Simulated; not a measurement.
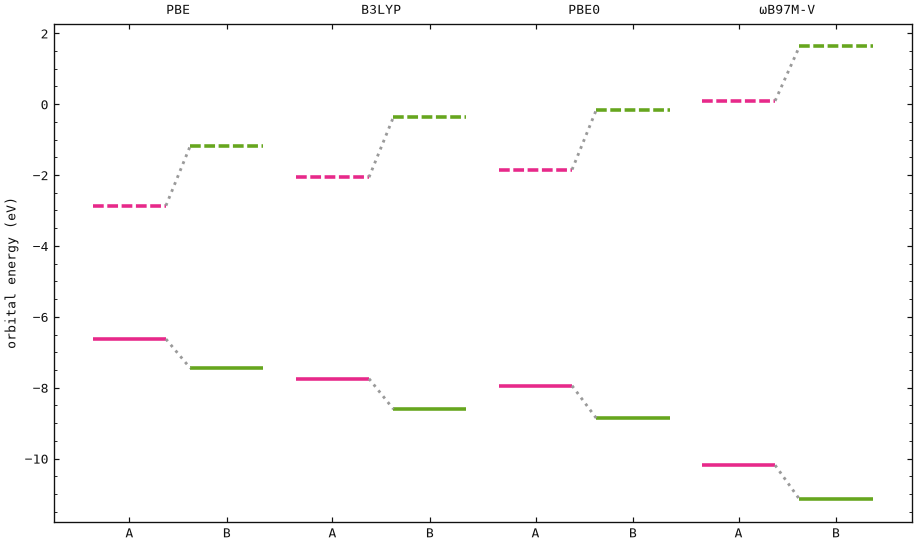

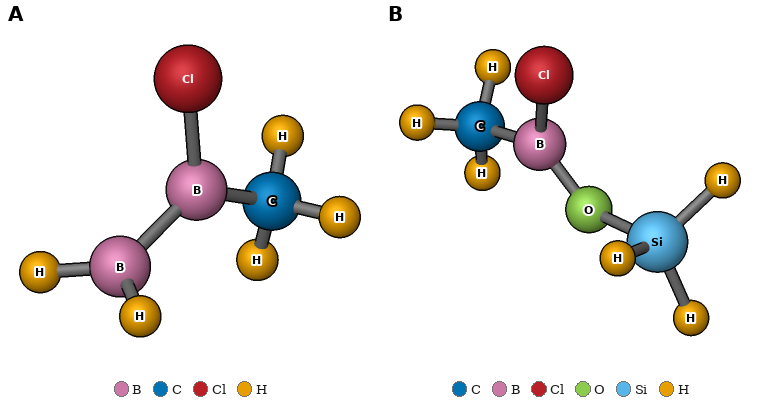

One change: A, CH₅B₂Cl (SMILES BB(C)Cl), becomes B, CH₆BClOSi (SMILES CB(Cl)O[SiH3]). BH₂ on B is replaced by SiH₃O (bound through O). HOMO (solid) and LUMO (dashed) computed in def2-TZVPP at PBE0-D4/def2-TZVP geometries, both minima by their frequencies, gas phase. Empty levels above zero depend strongly on the basis.

### What does the change do to HOMO and LUMO?

PBE: the HOMO falls by 0.82 eV, the LUMO rises by 1.69 eV, and the separation goes from 3.76 to 6.28 eV. B3LYP: the HOMO falls by 0.86 eV, the LUMO rises by 1.69 eV, and the separation goes from 5.69 to 8.24 eV. PBE0: the HOMO falls by 0.92 eV, the LUMO rises by 1.69 eV, and the separation goes from 6.10 to 8.71 eV. ωB97M-V: the HOMO falls by 0.96 eV, the LUMO rises by 1.54 eV, and the separation goes from 10.28 to 12.78 eV.

### Do the functionals agree on the effect?

They agree on the direction for both levels; the HOMO shift lies between −0.96 and −0.82 eV and the LUMO shift between 1.54 and 1.69 eV, while the separations themselves differ by up to 6.5 eV between functionals.

Caveats: one conformer of each flexible molecule.
